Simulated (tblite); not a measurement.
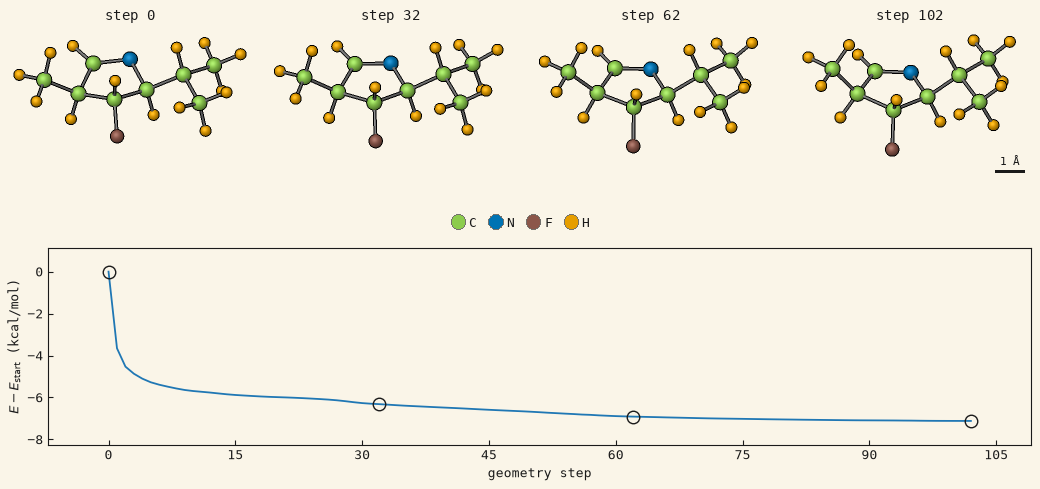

Frames of a relaxation of C8H14FN, marked on the history of the run. Style: ball-and-stick. Shown from a free direction.

Computed with GFN2-xTB geometry optimisation, gas phase in tblite 0.8.0. 

Q: Describe the path.

A: The energy falls by 7.12 kcal/mol in 102 geometry steps. An H atom moves most after the best rigid fit: 0.71 Å. Largest moves by element: H 0.71 Å, F 0.68 Å, N 0.50 Å, C 0.49 Å. Near-neighbour distances that change, for instance: C–N 1.506 → 1.445 Å, C–N 1.293 → 1.256 Å, C–C 1.506 → 1.537 Å, C–H 1.107 → 1.078 Å. Bond angles that change, for instance: C–N–C 104.2° → 110.9°, C–C–H 112.7° → 109.2°, H–C–H 106.4° → 109.2°. Among other motions, torsion angles change about C–C by about 25°, C–C by about 25°. The run took 2.4 s on 1 thread of Intel(R) Xeon(R) Processor @ 2.70GHz, on a shared host. From step 0 to 32: an H atom moves most (0.24 Å), energy −6.32 kcal/mol. From step 32 to 62: an H atom moves most (0.38 Å), energy −0.59 kcal/mol. From step 62 to 102: an H atom moves most (0.29 Å), energy −0.21 kcal/mol.

| step | E − E(0), kcal/mol |
| --- | --- |
| 0 | 0.00 |
| 1 | -3.66 |
| 2 | -4.53 |
| 3 | -4.87 |
| 4 | -5.10 |
| 5 | -5.28 |
| 6 | -5.39 |
| 7 | -5.48 |
| 8 | -5.57 |
| 9 | -5.64 |
| 10 | -5.69 |
| 15 | -5.88 |
| 20 | -5.98 |
| 25 | -6.08 |
| 29 | -6.23 |
| 34 | -6.37 |
| 39 | -6.47 |
| 44 | -6.57 |
| 49 | -6.66 |
| 54 | -6.77 |
| 58 | -6.85 |
| 63 | -6.92 |
| 68 | -6.97 |
| 73 | -7.01 |
| 78 | -7.04 |
| 83 | -7.06 |
| 87 | -7.08 |
| 92 | -7.09 |
| 97 | -7.11 |
| 102 | -7.12 |
